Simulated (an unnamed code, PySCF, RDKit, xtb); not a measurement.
# C7H8O: ranking a sample of isomers, part 2 of 3

A sample of isomers of C7H8O is drawn. Aim: find which of them has the lowest free energy at 298.15 K, then its properties. The sample is small against all isomers, and the most stable one of this formula need not be in it.

xtb, the unnamed code and PySCF; isolated molecules.

## Step 7: Vibrations and thermal terms

The lowest few go on as finalists. In this search the thermal terms come from GFN2-xTB at its own nearest minimum. The first, c169a:

start.xyz

```xyz
16
c169a
C     -1.208969     1.806772    -1.338860
C     -0.500650     0.617088    -0.859732
C      0.775249     0.385866    -1.249400
C      1.491094    -0.794576    -0.797700
C      1.007218    -1.520385     0.229318
C     -0.257736    -1.118590     0.928719
C     -1.217608    -0.383353    -0.000392
O     -2.352219     2.081404    -1.056372
H     -0.601308     2.470645    -2.007803
H      1.275503     1.094614    -1.918105
H      2.442103    -1.055923    -1.268032
H      1.572690    -2.376888     0.609042
H     -0.750720    -1.995807     1.374492
H      0.021332    -0.468891     1.782932
H     -2.021122     0.119175     0.556954
H     -1.720830    -1.106369    -0.670745
```

Started as:

```console
$ xtb start.xyz --gfn 2 --ohess tight
```

Log, cut to the lines that bear on the results:

```text
[...]
         ::                     SUMMARY                     ::
         :::::::::::::::::::::::::::::::::::::::::::::::::::::
         :: total energy             -23.077064045582 Eh    ::
         :: gradient norm              0.000167211085 Eh/a0 ::
         :: HOMO-LUMO gap              2.475601168896 eV    ::
         ::.................................................::
         :: SCC energy               -23.431538115576 Eh    ::
         :: -> isotropic ES            0.024347512187 Eh    ::
         :: -> anisotropic ES          0.002045568056 Eh    ::
         :: -> anisotropic XC          0.011559188148 Eh    ::
         :: -> dispersion             -0.011670247593 Eh    ::
         :: repulsion energy           0.354474069994 Eh    ::
         :: add. restraining           0.000000000000 Eh    ::
         :: total charge               0.000000000000 e     ::
         :::::::::::::::::::::::::::::::::::::::::::::::::::::
[...]
          | TOTAL ENERGY              -23.077064045583 Eh   |
          | TOTAL ENTHALPY            -22.940653300808 Eh   |
          | TOTAL FREE ENERGY         -22.980528195704 Eh   |
          | GRADIENT NORM               0.000167161913 Eh/α |
[...]
```

## Step 8: Thermal terms of the finalists

As xtb prints them, at 298.15 K, with its own treatment of low modes:

| label | SMILES | spin | lowest mode (cm⁻¹) | zero-point (kcal/mol) | G − E (kcal/mol) |
| --- | --- | --- | --- | --- | --- |
| c169a | O=CC1=CC=CCC1 | singlet | 91 | 80.4 | 60.6 |
| c763a | O=CC1=CCCC=C1 | singlet | 92 | 80.3 | 60.4 |
| c488c | O=C[C@@H]1C=CC=CC1 | singlet | 45 | 80.1 | 60.1 |

## Step 9: Last filter: a higher level

Each finalist gets a single point at CCSD(T)/def2-SVP + MP2/def2-TZVPP - MP2/def2-SVP.

c169a, CCSD(T)/def2-SVP:

input.yaml

```yaml
basis:
  gaussian: {orbitals: def2-SVP}
crystal:
  periodic: [false, false, false]
  atoms:
    - {symbol: C, position_ang: [-1.208969, 1.806772, -1.338860]}
    - {symbol: C, position_ang: [-0.500650, 0.617088, -0.859732]}
    - {symbol: C, position_ang: [0.775249, 0.385866, -1.249400]}
    - {symbol: C, position_ang: [1.491094, -0.794576, -0.797700]}
    - {symbol: C, position_ang: [1.007218, -1.520385, 0.229318]}
    - {symbol: C, position_ang: [-0.257736, -1.118590, 0.928719]}
    - {symbol: C, position_ang: [-1.217608, -0.383353, -0.000392]}
    - {symbol: O, position_ang: [-2.352219, 2.081404, -1.056372]}
    - {symbol: H, position_ang: [-0.601308, 2.470645, -2.007803]}
    - {symbol: H, position_ang: [1.275503, 1.094614, -1.918105]}
    - {symbol: H, position_ang: [2.442103, -1.055923, -1.268032]}
    - {symbol: H, position_ang: [1.572690, -2.376888, 0.609042]}
    - {symbol: H, position_ang: [-0.750720, -1.995807, 1.374492]}
    - {symbol: H, position_ang: [0.021332, -0.468891, 1.782932]}
    - {symbol: H, position_ang: [-2.021122, 0.119175, 0.556954]}
    - {symbol: H, position_ang: [-1.720830, -1.106369, -0.670745]}
correlation: {method: ccsd_t, frozen_orbitals: {H: 0, O: 1, C: 1}}
```

Started as:

```console
$ dft run input.yaml --threads 2 --pin off --max-ram 5220MiB --events-out events.jsonl --progress --plain --runs-dir runs
```

Log, cut to the lines that bear on the results:

```text
Warning: RAYON_NUM_THREADS=2 ignored (pool sized by the plan → 2); use --threads N
Functional definition: HF
  name "HF"
[...]
1563 factors; integrals over basis functions are off by at most 1.3e-3 eV
[...]
mean field -9369.11785310 eV, -344.3087304852 hartree, gradient 2.5e-6 eV, S^2 0.000000; 0 other end points of the search recorded, 0 dependent functions left out; unrestricted orbitals would lower it
8 core orbitals not correlated: weight in the atoms' cores, before any rotation towards them, 1.000 or more for the frozen orbitals, at most 0.000 for the correlated occupied ones
reference -9369.11785310 eV, -344.3087304852 hartree; 21, 21 occupied and 123, 123 virtual orbitals, 1563 factors
second order -30.08077298 eV of doubles, -0.00000000 eV of singles
cycle   1  -30.60652733 eV  change   -5.3e-1 eV  update   1.4e-1
[...]
cycle  10  -31.68718337 eV  change   -5.2e-5 eV  update   4.3e-5
perturbative correction -1.25157264 eV, -0.0459944461 hartree
Total energy: -9402.05660910 eV, -345.5192074417 hartree
```

Run time: 88 s. Hardware: 2 threads of Arm Neoverse V1, shared host; peak memory 1.5 GiB.

## Step 10: c169a at MP2/def2-TZVPP

input.yaml, as its differences from that of step 9:

```diff
@@ -1,3 +1 @@
-basis:
-  gaussian: {orbitals: def2-SVP}
 crystal:
@@ -21,2 +19,6 @@
     - {symbol: H, position_ang: [-1.720830, -1.106369, -0.670745]}
-correlation: {method: ccsd_t, frozen_orbitals: {H: 0, O: 1, C: 1}}
+basis:
+  gaussian: {orbitals: def2-TZVPP}
+correlation: {method: mp2, frozen_orbitals: {H: 0, O: 1, C: 1}}
+magnetization: {spin_polarized: false}
+total_charge: 0
```

Started as:

```console
$ dft run input.yaml --threads 2 --pin off --max-ram 5220MiB --events-out events.jsonl --progress --plain --runs-dir runs
```

Log, cut to the lines that bear on the results:

```text
Warning: RAYON_NUM_THREADS=2 ignored (pool sized by the plan → 2); use --threads N
[... 2 set-up lines as earlier in the session ...]
[...]
2174 factors; integrals over basis functions are off by at most 8.9e-4 eV
[...]
mean field -9379.58145250 eV, -344.6932606708 hartree, gradient 1.8e-6 eV, S^2 0.000000; 0 other end points of the search recorded, 0 dependent functions left out; unrestricted orbitals would lower it
8 core orbitals not correlated: weight in the atoms' cores, before any rotation towards them, 1.000 or more for the frozen orbitals, at most 0.000 for the correlated occupied ones
reference -9379.58145250 eV, -344.6932606708 hartree; 21, 21 occupied and 331, 331 virtual orbitals, 2174 factors
second order -36.72675030 eV of doubles, -0.00000000 eV of singles
Total energy: -9416.30820280 eV, -346.0429438499 hartree
```

Run time: 27 s. Hardware: 2 threads of Arm Neoverse V1, shared host; peak memory 1.4 GiB.

## Step 11: c763a at CCSD(T)/def2-SVP

input.yaml

```yaml
crystal:
  periodic: [false, false, false]
  atoms:
    - {symbol: C, position_ang: [-3.424392, 0.408442, -0.732788]}
    - {symbol: C, position_ang: [-2.021897, 0.356388, -0.284535]}
    - {symbol: C, position_ang: [-1.396925, -0.836391, -0.176413]}
    - {symbol: C, position_ang: [-0.002867, -0.915732, 0.357623]}
    - {symbol: C, position_ang: [0.805628, 0.344068, 0.050089]}
    - {symbol: C, position_ang: [0.000665, 1.597742, 0.247777]}
    - {symbol: C, position_ang: [-1.329509, 1.595550, 0.074105]}
    - {symbol: O, position_ang: [-4.080087, 1.418113, -0.810592]}
    - {symbol: H, position_ang: [-3.859930, -0.589648, -1.000889]}
    - {symbol: H, position_ang: [-1.938196, -1.757728, -0.419289]}
    - {symbol: H, position_ang: [-0.080655, -1.050705, 1.456111]}
    - {symbol: H, position_ang: [0.513945, -1.812689, -0.016097]}
    - {symbol: H, position_ang: [1.153092, 0.319031, -1.002109]}
    - {symbol: H, position_ang: [1.719258, 0.362902, 0.663466]}
    - {symbol: H, position_ang: [0.527409, 2.530225, 0.471018]}
    - {symbol: H, position_ang: [-1.931817, 2.503236, 0.152266]}
basis:
  gaussian: {orbitals: def2-SVP}
correlation: {method: ccsd_t, frozen_orbitals: {H: 0, O: 1, C: 1}}
```

Started as:

```console
$ dft run input.yaml --threads 2 --pin off --max-ram 5220MiB --events-out events.jsonl --progress --plain --runs-dir runs
```

Log, cut to the lines that bear on the results:

```text
Warning: RAYON_NUM_THREADS=2 ignored (pool sized by the plan → 2); use --threads N
[... 2 set-up lines as earlier in the session ...]
[...]
1563 factors; integrals over basis functions are off by at most 1.5e-3 eV
[...]
mean field -9369.07878167 eV, -344.3072946368 hartree, gradient 2.4e-6 eV, S^2 0.000000; 0 other end points of the search recorded, 0 dependent functions left out; unrestricted orbitals would lower it
8 core orbitals not correlated: weight in the atoms' cores, before any rotation towards them, 1.000 or more for the frozen orbitals, at most 0.000 for the correlated occupied ones
reference -9369.07878167 eV, -344.3072946368 hartree; 21, 21 occupied and 123, 123 virtual orbitals, 1563 factors
second order -30.04428179 eV of doubles, -0.00000000 eV of singles
cycle   1  -30.60274001 eV  change   -5.6e-1 eV  update   1.4e-1
[...]
cycle  10  -31.67830983 eV  change    3.6e-6 eV  update   2.7e-5
perturbative correction -1.24038975 eV, -0.0455834827 hartree
Total energy: -9401.99748125 eV, -345.5170345332 hartree
```

Wall time 86 s (2 threads of Arm Neoverse V1, shared host); peak memory 1.5 GiB.

For c169a, c763a, c488c the log finds that unrestricted Hartree-Fock orbitals lie lower, a sign to watch the closed-shell reference there.

## Step 12: The ranking

Energies in kcal/mol from c169a; G adds the thermal terms to the CCSD(T)/def2-SVP + MP2/def2-TZVPP - MP2/def2-SVP energy. The columns left of the relaxed level are at the tight-binding geometries.

| label | SMILES | spin | GFN2-xTB | HF/STO-3G | r2SCAN-D4/def2-SVP | PBE0-D3(BJ)/def2-SVP | HF/def2-SVP | MP2/def2-SVP | CCSD(T)/def2-SVP + MP2/def2-TZVPP - MP2/def2-SVP | G | share at equilibrium | T1 |
| --- | --- | --- | --- | --- | --- | --- | --- | --- | --- | --- | --- | --- |
| c169a | O=CC1=CC=CCC1 | singlet | 0.0 | 0.0 | 0.0 | 0.0 | 0.0 | 0.0 | 0.0 | 0.0 | 89.5 % | 0.014 |
| c763a | O=CC1=CCCC=C1 | singlet | 2.3 | 0.1 | 2.6 | 2.1 | 0.9 | 1.7 | 1.5 | 1.3 | 10.5 % | 0.013 |
| c488c | O=C[C@@H]1C=CC=CC1 | singlet | 6.5 | 5.6 | 9.6 | 8.4 | 7.0 | 7.3 | 6.6 | 6.1 | < 0.1 % | 0.013 |

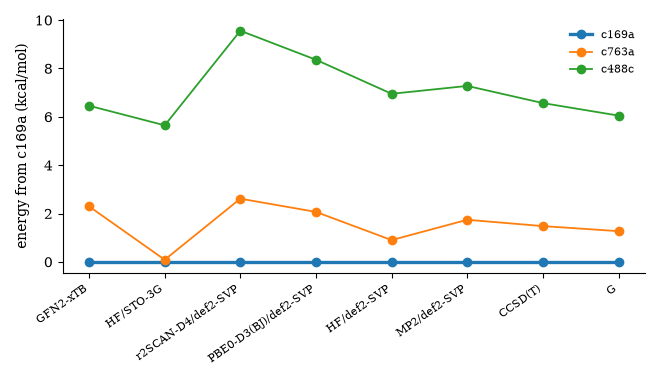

The finalists at each level, measured from c169a.

Lowest found: c169a, `O=CC1=CC=CCC1`, a singlet. Bond lengths: C1–C2 1.465 Å, C2–C3 1.354 Å, C3–C4 1.453 Å, C4–C5 1.347 Å, C5–C6 1.500 Å, C2–C7 1.501 Å, C6–C7 1.525 Å, C1–O8 1.209 Å, C1–H9 1.121 Å, C3–H10 1.095 Å, C4–H11 1.093 Å, C5–H12 1.094 Å, C6–H13 1.101 Å, C6–H14 1.109 Å, C7–H15 1.099 Å, C7–H16 1.107 Å. Some angles: C1–C2–C3 120.0°, C1–C2–C7 119.8°, C3–C2–C7 120.1°, C2–C1–O8 124.4°, C2–C3–C4 120.9°, C3–C4–C5 119.9°, C4–C5–C6 120.9°, C5–C6–C7 112.1°, C2–C7–C6 111.7°, C2–C1–H9 114.4°.

```xyz
16

C    -1.2090    1.8068   -1.3389
C    -0.5007    0.6171   -0.8597
C     0.7752    0.3859   -1.2494
C     1.4911   -0.7946   -0.7977
C     1.0072   -1.5204    0.2293
C    -0.2577   -1.1186    0.9287
C    -1.2176   -0.3834   -0.0004
O    -2.3522    2.0814   -1.0564
H    -0.6013    2.4706   -2.0078
H     1.2755    1.0946   -1.9181
H     2.4421   -1.0559   -1.2680
H     1.5727   -2.3769    0.6090
H    -0.7507   -1.9958    1.3745
H     0.0213   -0.4689    1.7829
H    -2.0211    0.1192    0.5570
H    -1.7208   -1.1064   -0.6707
```

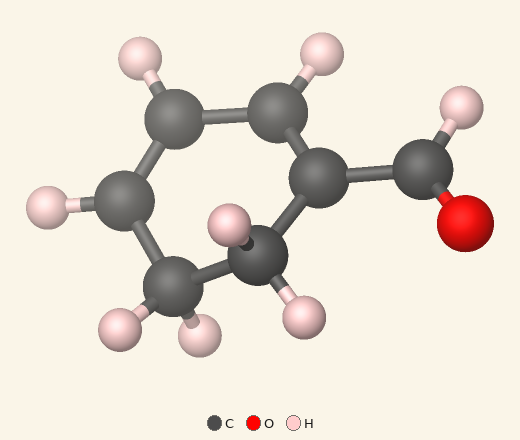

The lowest structure found, seen from a chosen angle (carbon dark grey, oxygen red, hydrogen pink).

## Step 13: Density, orbitals and dipole (PBE0/def2-SVPD)

input.yaml

```yaml
basis:
  gaussian: {orbitals: def2-SVPD}
crystal:
  periodic: [false, false, false]
  atoms:
    - {symbol: C, position_ang: [-1.208969, 1.806772, -1.338860]}
    - {symbol: C, position_ang: [-0.500650, 0.617088, -0.859732]}
    - {symbol: C, position_ang: [0.775249, 0.385866, -1.249400]}
    - {symbol: C, position_ang: [1.491094, -0.794576, -0.797700]}
    - {symbol: C, position_ang: [1.007218, -1.520385, 0.229318]}
    - {symbol: C, position_ang: [-0.257736, -1.118590, 0.928719]}
    - {symbol: C, position_ang: [-1.217608, -0.383353, -0.000392]}
    - {symbol: O, position_ang: [-2.352219, 2.081404, -1.056372]}
    - {symbol: H, position_ang: [-0.601308, 2.470645, -2.007803]}
    - {symbol: H, position_ang: [1.275503, 1.094614, -1.918105]}
    - {symbol: H, position_ang: [2.442103, -1.055923, -1.268032]}
    - {symbol: H, position_ang: [1.572690, -2.376888, 0.609042]}
    - {symbol: H, position_ang: [-0.750720, -1.995807, 1.374492]}
    - {symbol: H, position_ang: [0.021332, -0.468891, 1.782932]}
    - {symbol: H, position_ang: [-2.021122, 0.119175, 0.556954]}
    - {symbol: H, position_ang: [-1.720830, -1.106369, -0.670745]}
hamiltonian: {xc: pbe0}
output: {forces: true, orbitals: {seedname: orbitals}}
```

Started as:

```console
$ dft run input.yaml --threads 2 --pin off --max-ram 5220MiB --events-out events.jsonl --progress --plain --runs-dir runs
```

Log, cut to the lines that bear on the results:

```text
Warning: RAYON_NUM_THREADS=2 ignored (pool sized by the plan → 2); use --threads N
[... 2 set-up lines as earlier in the session ...]
[...]
1880 factors; their error is unknown
[...]
mean field -9418.21359677 eV, -346.1129657867 hartree, gradient 1.6e-5 eV, S^2 0.000000; 0 other end points of the search recorded, 0 dependent functions left out
[...]
reference -9418.21363773 eV, -346.1129672919 hartree; 29, 29 occupied and 198, 198 virtual orbitals, 1880 factors
[...]
Atom 11 at     1.572690    -2.376888     0.609042 Å, force    -0.019969     0.042141    -0.020613 eV/Å
Atom 12 at    -0.750720    -1.995807     1.374492 Å, force     0.020731     0.026830    -0.022161 eV/Å
Atom 13 at     0.021332    -0.468891     1.782932 Å, force    -0.017135    -0.028858    -0.035288 eV/Å
Atom 14 at    -2.021122     0.119175     0.556954 Å, force     0.033978    -0.032789    -0.007934 eV/Å
Atom 15 at    -1.720830    -1.106369    -0.670745 Å, force     0.014653     0.026835     0.031753 eV/Å
Dipole moment:     0.632804    -0.461847     0.092749 e Å
```

Wall time 13 s (2 threads of Arm Neoverse V1, shared host); peak memory 0.77 GiB.

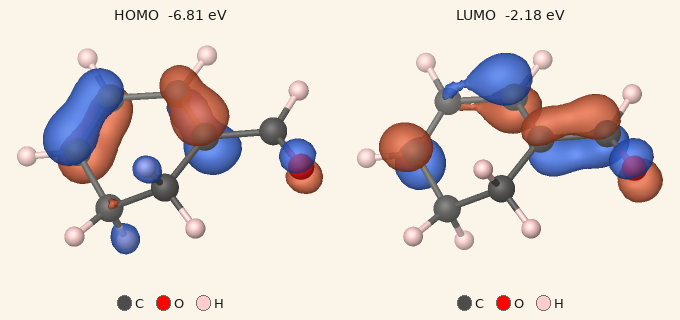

Frontier orbitals of this run, surfaces at ±0.2 Å^-3/2.

[end of part 2 of 3]
